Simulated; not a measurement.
**Rh(111) / 4 layers Zn(0001) / Rh(111): conductance against the thread count**

Aim: how far does the thread count move the conductance of Rh(111) / 4 layers Zn(0001) / Rh(111), and what does each rung cost?

Calculated with an electronic-structure code; plane-wave DFT, PBE, PAW files; ballistic transport by layer matching (Landauer), zero bias.

**1. The structure**

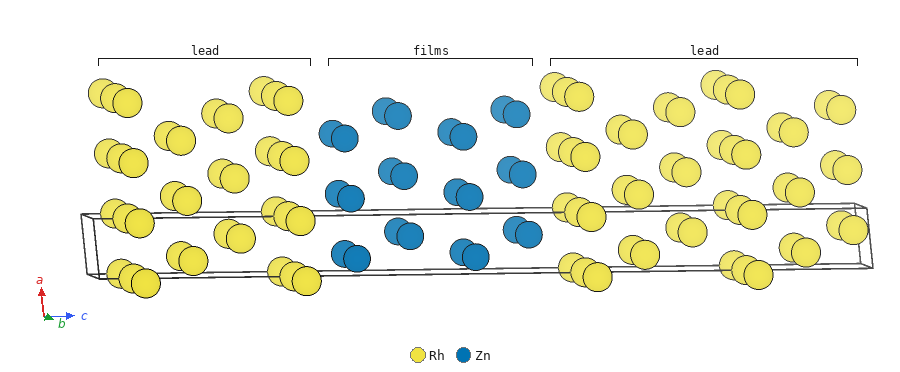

Start, viewed from the side, with the c axis across the page; rhodium yellow, zinc blue. 3×2×1 cells are drawn. Some periodic images of atoms are drawn too.

The cell holds 14 atoms: 10 Rh and 4 Zn. Cell: a = 2.689 Å, b = 2.689 Å, c = 31.672 Å, α = 90.0°, β = 90.0°, γ = 120.0°. It derives from Rh and Zn. Regions: lead, 10 atoms (10 Rh); films, 4 atoms (4 Zn). The structure is stacked along c, and the current runs across the ab planes.

**2. Rung 1**

This rung of a ladder sets the thread count to 1. Energies from -0.27 to 0.27 eV in steps of 0.036 eV cover the slope of the Fermi function at 300 K, so the program can form a conductance.

input.yaml reads:

```yaml
crystal:
  lattice:
    - [2.6891977995, 0.0, 0.0]
    - [-1.3445988998, 2.3289136102, 0.0]
    - [0.0, 0.0, 31.6719062901]
  atoms:
    - { symbol: Rh, position: [0.0, 0.0, 0.0346635404] }
    - { symbol: Rh, position: [0.3333333333, 0.6666666667, 0.1039906213] }
    - { symbol: Rh, position: [0.6666666667, 0.3333333333, 0.1733177022] }
    - { symbol: Rh, position: [0.0, 0.0, 0.2426447831] }
    - { symbol: Zn, position: [0.3333333333, 0.6666666667, 0.3156494724] }
    - { symbol: Zn, position: [0.6666666667, 0.3333333333, 0.3923317702] }
    - { symbol: Zn, position: [0.3333333333, 0.6666666667, 0.469014068] }
    - { symbol: Zn, position: [0.6666666667, 0.3333333333, 0.5456963659] }
    - { symbol: Rh, position: [0.0, 0.0, 0.6187010552] }
    - { symbol: Rh, position: [0.3333333333, 0.6666666667, 0.6880281361] }
    - { symbol: Rh, position: [0.6666666667, 0.3333333333, 0.7573552169] }
    - { symbol: Rh, position: [0.0, 0.0, 0.8266822978] }
    - { symbol: Rh, position: [0.3333333333, 0.6666666667, 0.8960093787] }
    - { symbol: Rh, position: [0.6666666667, 0.3333333333, 0.9653364596] }
kpoints:
  mp_grid: { grid: [13, 13, 1] }
hamiltonian:
  xc: pbe
scf:
  occupations: { method: fermi_dirac, width: 0.1 }
output:
  transmission:
    leads: [[0, 1]]
    kmesh: [20, 20]
    e_range: [-0.27, 0.27]
    de: 0.036
```

On the command line:

```
$ dft run input.yaml --threads 1 --pin off --max-ram 12288MiB --backend cpu --events-out ev --progress --plain --runs-dir out
```

Numbers of over 12 decimals in the logs are rounded to 6 here.

What it wrote:

```text
Engine: dft, x86_64-unknown-linux-gnu
Pseudopotentials: kind: paw
Pseudopotential: Rh, paw, valence charge 17, recommended cutoff 420 eV (normal), Rh.paw
Pseudopotential: Zn, paw, valence charge 12, recommended cutoff 420 eV (normal), Zn.paw
Functional definition: PBE
  parameter kappa = 0.804
  parameter beta = 0.066725
  exchange = pbe_x(kappa = kappa, mu = beta*pi^2/3)
  correlation = pbe_c(beta = beta)
Crystal: 14 atoms, lattice volume = 198.358 Å³
Basis set: ecut = 420 eV, 3927 PW (Γ)
Bands: 131, of which v1, the nominal top of the filled ones, is band 109 counted from 1 (108 counted from 0)
Symmetry: 12 space group operations
Space group: P-3m1 (ITA 164), of the structure as read, at distance tolerance 5.8e-5 Å
k-points: 21 of 169
Non-local potential: Rh, projectors of the file, l = 0: 3, l = 1: 2, l = 2: 2, l = 3: 1
Non-local potential: Zn, projectors of the file, l = 0: 2, l = 1: 2, l = 2: 3, l = 3: 1
PAW form: soft (Blöchl's): semilocal exchange-correlation on the pseudo side does not see the compensation charge
PAW one-centre angular grid: Rh, 590 points (default); XC on 64 Gauss nodes
PAW one-centre angular grid: Zn, 590 points (default); XC on 64 Gauss nodes
Initial density: superposition of atomic densities (neutral atoms: chi_scale 0, normalization atom), corrected by the library's trained network
Initial wavefunctions: pseudopotential atomic-orbital guess
Functional: x = pbe(κ = 0.804, μ = 0.219515), c = pbe(β = 0.066725)
SCF iter   1: F=—  HF=-77305.464930 eV  |F-HF|=—  |Δ(HF+E_count)|=         —  Δρ=4.44e-3  dr2=9.73e-1  ethr=1.77e-3  ⟨swp⟩=5.3  Hψ=9445  notcnv=0  defer=27
preconditioner: auto → Kerker (q_TF=auto, 2.772 Å⁻¹)  [metal: Δε(μ)=0.004 eV  Ē_g=7.751 eV  σ=0.100 eV  W_gap=0.01  n_scr=68 (ndim 8)  ℏωp=31.0 eV  f_vac=0.000  D(μ)=14.99/eV (n_scr^D=186)]
SCF iter   2: F=—  HF=-77305.464362 eV  |F-HF|=—  |Δ(HF+E_count)|=   5.68e-4  Δρ=2.31e-3  dr2=5.02e-1  ethr=4.47e-4  ⟨swp⟩=1.1  Hψ=3173  notcnv=0  defer=39
SCF iter   3: F=—  HF=-77305.461126 eV  |F-HF|=—  |Δ(HF+E_count)|=   3.24e-3  Δρ=1.74e-3  dr2=7.31e-2  ethr=2.30e-4  ⟨swp⟩=1.0  Hψ=2658  notcnv=0  defer=39
SCF iter   4: F=—  HF=-77305.458287 eV  |F-HF|=—  |Δ(HF+E_count)|=   2.84e-3  Δρ=6.94e-4  dr2=4.38e-3  ethr=3.35e-5  ⟨swp⟩=2.0  Hψ=3030  notcnv=0  defer=39
SCF iter   5: F=—  HF=-77305.458055 eV  |F-HF|=—  |Δ(HF+E_count)|=   2.31e-4  Δρ=2.15e-4  dr2=8.62e-4  ethr=2.01e-6  ⟨swp⟩=2.0  Hψ=2929  notcnv=0  defer=39
SCF iter   6: F=—  HF=-77305.458028 eV  |F-HF|=—  |Δ(HF+E_count)|=   2.70e-5  Δρ=6.96e-5  dr2=6.23e-5  ethr=3.95e-7  ⟨swp⟩=1.0  Hψ=2658  notcnv=0  defer=39
SCF iter   7: F=—  HF=-77305.458583 eV  |F-HF|=—  |Δ(HF+E_count)|=   5.55e-4  Δρ=2.78e-5  dr2=1.51e-5  ethr=2.86e-8  ⟨swp⟩=1.3  Hψ=2676  notcnv=0  defer=39
SCF iter   8: F=—  HF=-77305.458582 eV  |F-HF|=—  |Δ(HF+E_count)|=   4.07e-7  Δρ=9.77e-6  dr2=1.28e-6  ethr=6.92e-9  ⟨swp⟩=1.0  Hψ=2658  notcnv=0  defer=39
SCF iter   9: F=—  HF=-77305.458582 eV  |F-HF|=—  |Δ(HF+E_count)|=   2.84e-9  Δρ=1.04e-5  dr2=3.28e-7  ethr=5.86e-10  ⟨swp⟩=2.0  Hψ=3531  notcnv=0  defer=39
SCF iter  10: F=-77305.458582 eV  HF=-77305.458582 eV  |F-HF|=3.61e-8  |Δ(HF+E_count)|=   8.25e-8  Δρ=2.47e-6  dr2=3.72e-8  ethr=4.59e-11  ⟨swp⟩=8.9  Hψ=8023  notcnv=0
SCF 1 converged in 10 iterations: F = -77305.458582 eV  dr2 = 3.72e-8
  greatest PAW one-centre occupation: 1.000 electrons in one spin orbital (limit 2), on the Rh atom at site 10 (counted from 0), in its partial waves of l = 0
transmission: 229 of 2288 steps passed
transmission: 458 of 2288 steps passed
[...]
transmission: 2288 of 2288 steps passed
SCF converged after 10 iterations
Free energy (F): -77305.458582 eV
Harris-Foulkes:  -77305.458582 eV  (|F-HF|=3.61e-8)
Internal energy: -77304.966909 eV  (E = F + TS)
E sigma→0 (E₀):  -77305.212745 eV
Entropy (-TS):   -0.491674 eV (-35.120 meV/atom)
Fermi energy:    18.867405 eV
--- Per-component energies (eV) ---
  E_band       = -867.930416
  E_kinetic    = 6259.311200
  E_local      = -49087.341819  (includes V_loc(G=0)·N_el)
  E_nonlocal   = 5989.874449
  E_hartree    = 21623.773452
  E_xc         = -2770.735552
  E_vxc        = -2997.428035  (∫ρ·V_xc dr)
  E_paw        = -43169.576430  (= ΣΔE_a)
  E_vpaw       = -4279.884950  (= ΣTr[D̂ρ^β])
  E_aug_tail   = 0.007113  (compensation charges beyond the density's cutoff)
  E_ewald      = -16150.279322
  E_smearing   = -0.491674  (= −TS)
  E_closure    = -0.000000  (closes the sum)
  Σ components = -77305.458582   (vs F -77305.458582, Δ=0.00e0)
--- Band table (eV; the first three rows and the last of 21) ---
  k-point 0: bands = [... 105 lower, 17.8070, 17.8623, 17.8623, 17.8878, 17.8878, 18.0543, 18.0543, 18.0983, ... 18 higher]
  k-point 1: bands = [... 105 lower, 17.6753, 17.6814, 17.8383, 17.8634, 17.9666, 17.9850, 17.9898, 18.1081, ... 18 higher]
  k-point 2: bands = [... 105 lower, 17.2542, 17.4701, 17.5132, 17.6775, 17.7763, 17.9755, 18.0066, 18.1878, ... 18 higher]
  k-point 20: bands = [... 105 lower, 18.9936, 19.0789, 19.0864, 19.2075, 19.2412, 19.2460, 19.4233, 19.7474, ... 18 higher]
--- Transmission ---
  basis      : 55 plane waves across, 52 finite elements along
  points     : 44, standing for a mesh of 20 x 20
  filling    : by the input's occupations and mesh, since the crystals that have channels conduct as metals do. If one of these is a semiconductor, that mesh has misplaced its level
  energies   : 16 from -0.270000 to 0.270000 eV about the Fermi level, 0.036000 eV apart; the leads are filled to 0.000000 eV, and channels, transmission and decay are at 0.018000 eV
  crystal 0  : Rh1, at the sites [0, 1], period 2.1957 Å, over 21.96 Å; its Hamiltonian steps by up to 1.5 meV
    offset         : up to 0.0000 Å between an atom of the period and one for which it stands
    filled         : 8.3 meV under the level at which it is neutral
    channels       : 1.770000e0 a spin
    conductance    : 2.1558e15 S/m² at 300 K; may be off by some 0.0 % by where its bands' edges are placed, 5.5 % from the k-mesh, 0.5 % from the distance to neutral
  junction   : crystal 0 to crystal 0, -1.50 to 27.98 Å
    transmission   : 7.359274e-1 a spin
    conductance    : 8.8750e14 S/m² at 300 K (9.5735e14 on every other point, 8.9625e14 on every other energy)
    error estimate : 1.0 % from the energy spacing and 2.4 % from band edges of the leads and from resonances (wavevectors taken as independent; lower de), 7.3 % from the k-mesh, 0.7 % from the steps of its leads' Hamiltonians or their offsets (lay more layers), 0.6 % from the distance to neutral
    resistance     : 6.6293e-4 Ω µm² beyond half of each lead's own
```

Run time: 88 s. Hardware: 1 thread of Intel Xeon Platinum 8375C at 2.90GHz (Ice Lake), shared host; peak memory 0.75 GiB.

This step gave:

- free energy: -77305.4586 eV
- energy at zero smearing: -77305.2127 eV
- Fermi energy: 18.87 eV
- cell area: 6.263 Å²
- step of the lead's potential: 1.5 meV
- ballistic conductance of the lead: 2.16e15 S/m²
- estimated errors of the lead's conductance: 0, 5.5, 0.5 % (band edges, k-mesh, distance from neutral)
- lead conductance per cell: 1.743 G₀
- conductance of the junction: 8.88e14 S/m²
- junction conductance per cell: 0.7174 G₀
- estimated errors of the junction's conductance: 1, 2.4, 7.3, 0.7, 0.6 % (energy step, band edges, k-mesh, leads' steps, distance from neutral)
- area resistance that the stack adds (contact term taken off, spin by spin): 0.6629 fΩ m²

Per spin. Transmission, zone mean against energy, zero at the Fermi level:

```
energy (eV)  transmission, zone mean
     -0.270                    0.590
     -0.234                    0.614
     -0.198                    0.640
     -0.162                    0.646
     -0.126                    0.636
     -0.090                    0.663
     -0.054                    0.678
     -0.018                    0.704
      0.018                    0.736
      0.054                    0.737
      0.090                    0.754
      0.126                    0.771
      0.162                    0.775
      0.198                    0.783
      0.234                    0.791
      0.270                    0.815
```

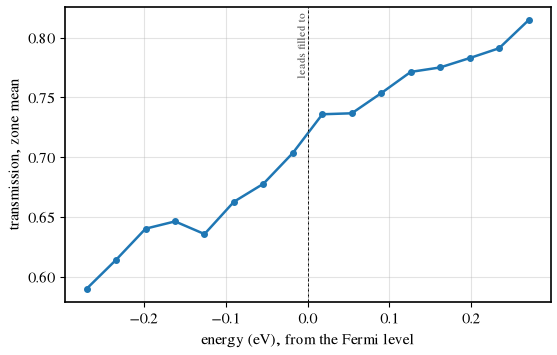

Transmission, zone mean against energy.

Per spin. Open channels, zone mean, lead against energy, zero at the Fermi level:

```
energy (eV)  open channels, zone mean, lead
     -0.270                            1.77
     -0.234                            1.83
     -0.198                            1.83
     -0.162                            1.77
     -0.126                            1.71
     -0.090                            1.70
     -0.054                            1.68
     -0.018                            1.67
      0.018                            1.77
      0.054                            1.77
      0.090                            1.89
      0.126                            1.89
      0.162                            1.95
      0.198                            1.94
      0.234                            1.97
      0.270                            1.95
```

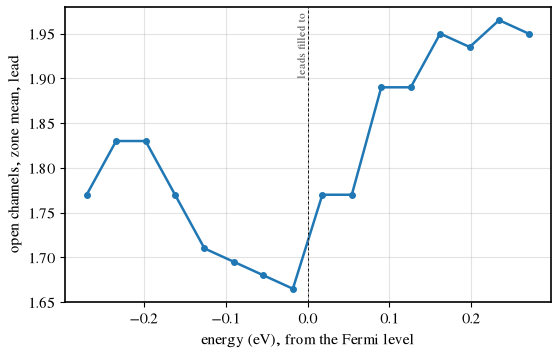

Open channels, zone mean, lead, plotted against energy.

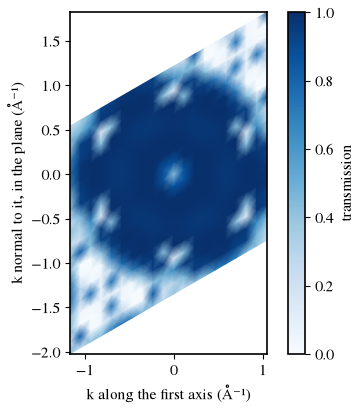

Transmission over k1 and k2. At -0.0180 eV from the Fermi level (the log's summary may quote the solved energy on the other side of it).

The lead's potential steps by 1.5 meV from period to period, small in itself. The program estimates the junction's conductance to 7.3 % from the k-mesh, 0.6 % from the leads' distance from neutral and 0.7 % from their steps.

By hand: 1/G − 1/G_lead = 1/0.8875 − 1/2.156 = 0.663 fΩ m² with G in 10¹⁵ S/m².

**3. Rung 2**

This rung of a ladder sets the thread count to 2.

input.yaml is that of step 2.

On the command line:

```
$ dft run input.yaml --threads 2 --pin off --max-ram 12288MiB --backend cpu --events-out ev --progress --plain --runs-dir out
```

What it wrote:

```text
[...]
Crystal: 14 atoms, lattice volume = 198.358 Å³
Basis set: ecut = 420 eV, 3927 PW (Γ)
Bands: 131, of which v1, the nominal top of the filled ones, is band 109 counted from 1 (108 counted from 0)
[... 1 set-up line as in the run before ...]
[...]
k-points: 21 of 169
[...]
--- Transmission ---
  basis      : 55 plane waves across, 52 finite elements along
  points     : 44, standing for a mesh of 20 x 20
[...]
filled         : 8.3 meV under the level at which it is neutral
    channels       : 1.770000e0 a spin
[...]
junction   : crystal 0 to crystal 0, -1.50 to 27.98 Å
    transmission   : 7.359272e-1 a spin
[...]
resistance     : 6.6293e-4 Ω µm² beyond half of each lead's own
[key lines of the parts left out:]
SCF converged after 10 iterations
Free energy (F): -77305.458582 eV
Fermi energy:    18.867405 eV
```

Run time: 70 s. Hardware: 2 threads; peak memory 0.84 GiB; 96 s of CPU time.

Per spin. Transmission, zone mean against energy, zero at the Fermi level:

(Unchanged from step 2.)

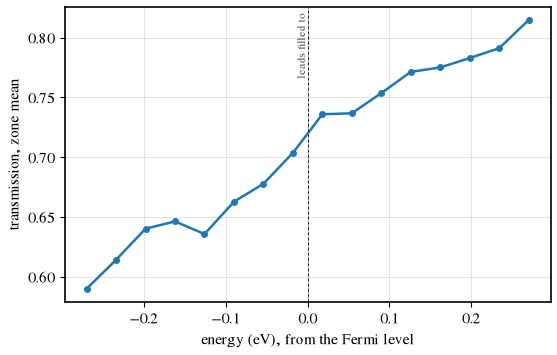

Transmission, zone mean against energy.

The conductance of the junction is 8.9e14 S/m², 0 % under the 8.9e14 S/m² of the last finished run, within the error estimates, leads' steps apart, of 7.3 and 7.3 %.

**4. Rung 3**

This rung of a ladder sets the thread count to 4.

input.yaml is that of step 3.

On the command line:

```
$ dft run input.yaml --threads 4 --pin off --max-ram 12288MiB --backend cpu --events-out ev --progress --plain --runs-dir out
```

What it wrote:

```text
[...]
Crystal: 14 atoms, lattice volume = 198.358 Å³
Basis set: ecut = 420 eV, 3927 PW (Γ)
Bands: 131, of which v1, the nominal top of the filled ones, is band 109 counted from 1 (108 counted from 0)
[... 1 set-up line as in the run before ...]
[...]
k-points: 21 of 169
[...]
--- Transmission ---
  basis      : 55 plane waves across, 52 finite elements along
  points     : 44, standing for a mesh of 20 x 20
[...]
filled         : 8.3 meV under the level at which it is neutral
    channels       : 1.770000e0 a spin
[...]
junction   : crystal 0 to crystal 0, -1.50 to 27.98 Å
    transmission   : 7.359273e-1 a spin
[...]
resistance     : 6.6293e-4 Ω µm² beyond half of each lead's own
[key lines of the parts left out:]
SCF converged after 10 iterations
Free energy (F): -77305.458582 eV
Fermi energy:    18.867405 eV
```

Elapsed: 27 s, on 4 threads; peak memory 1.1 GiB; 95 s of CPU time.

The conductance of the junction is 8.9e14 S/m², 0 % under the 8.9e14 S/m² of the last finished run, within the error estimates, leads' steps apart, of 7.3 and 7.3 %.

**5. Rung 4**

This rung of a ladder sets the thread count to 8.

input.yaml is that of step 4.

On the command line:

```
$ dft run input.yaml --threads 8 --pin off --max-ram 12288MiB --backend cpu --events-out ev --progress --plain --runs-dir out
```

What it wrote:

```text
[...]
Crystal: 14 atoms, lattice volume = 198.358 Å³
Basis set: ecut = 420 eV, 3927 PW (Γ)
Bands: 131, of which v1, the nominal top of the filled ones, is band 109 counted from 1 (108 counted from 0)
[... 1 set-up line as in the run before ...]
[...]
k-points: 21 of 169
[...]
--- Transmission ---
  basis      : 55 plane waves across, 52 finite elements along
  points     : 44, standing for a mesh of 20 x 20
[...]
filled         : 8.3 meV under the level at which it is neutral
    channels       : 1.770000e0 a spin
[...]
junction   : crystal 0 to crystal 0, -1.50 to 27.98 Å
    transmission   : 7.359273e-1 a spin
[...]
resistance     : 6.6293e-4 Ω µm² beyond half of each lead's own
[key lines of the parts left out:]
SCF converged after 10 iterations
Free energy (F): -77305.458582 eV
Fermi energy:    18.867405 eV
```

Elapsed: 17 s, on 8 threads; peak memory 1.4 GiB.

The conductance of the junction is 8.9e14 S/m², 0 % under the 8.9e14 S/m² of the last finished run, within the error estimates, leads' steps apart, of 7.3 and 7.3 %.

**6. All levels side by side**

Times are wall times on the hardware named with each run. The runs compared:

```
no.  rung  conductance of the junction (S/m²)  area resistance that the stack adds (contact term taken off, spin by spin) (fΩ m²)  time  memory (GiB)
  1     1                             8.88e14                                                                              0.6629  88 s          0.75
  2     2                             8.88e14                                                                              0.6629  70 s          0.84
  3     4                             8.88e14                                                                              0.6629  27 s           1.1
  4     8                             8.88e14                                                                              0.6629  17 s           1.4
```

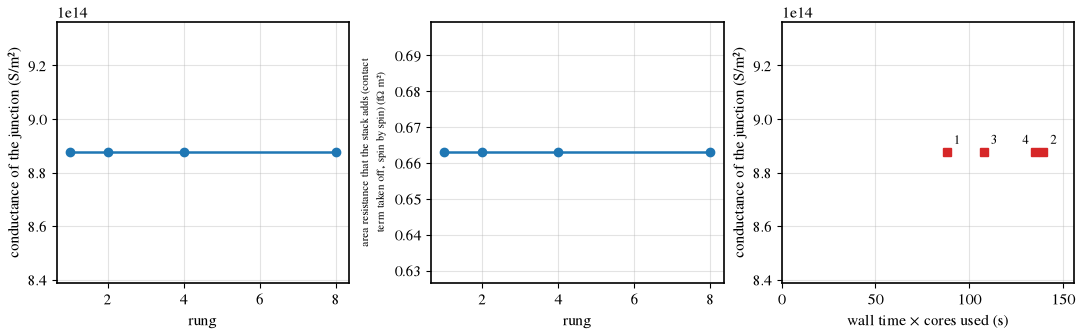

The series as plots; the last panel sets the first result against cost, with the runs numbered as in the table.

The runs together. Table of transmission, zone mean, 1 = 2 = 4 = 8 by energy, zero at the Fermi level:

```
energy (eV)  transmission, zone mean, 1 = 2 = 4 = 8
     -0.270                                   0.590
     -0.234                                   0.614
     -0.198                                   0.640
     -0.162                                   0.646
     -0.126                                   0.636
     -0.090                                   0.663
     -0.054                                   0.678
     -0.018                                   0.704
      0.018                                   0.736
      0.054                                   0.737
      0.090                                   0.754
      0.126                                   0.771
      0.162                                   0.775
      0.198                                   0.783
      0.234                                   0.791
      0.270                                   0.815
```

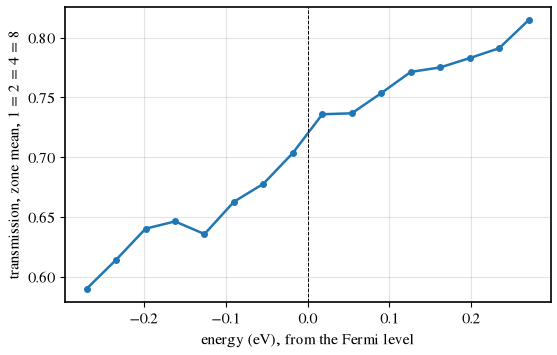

Transmission, zone mean, 1 = 2 = 4 = 8 against energy.

**7. What came out**

```
conductance, thread count 1 : 0.8875×10¹⁵ S/m²
conductance, thread count 2 : 0.8875×10¹⁵ S/m²
conductance, thread count 4 : 0.8875×10¹⁵ S/m²
conductance, thread count 8 : 0.8875×10¹⁵ S/m²
```

**Reading.** Over the ladder the conductance spans 0 %. From 1 to 8 threads the wall time goes from 88 s to 17 s, a factor of 5.2; the host was shared, so this is rough. The conductance moves by 0 % at most.

[Logs are printed without paths, hosts, clocks, repeated set-up lines and the standing remarks that a program may print on its own settings, such as how far it seeks lower states.]

[Hosts, paths, dates, database ids (printed as entryN), source tags and the programs' standing remarks are cut or masked in the printed files.]
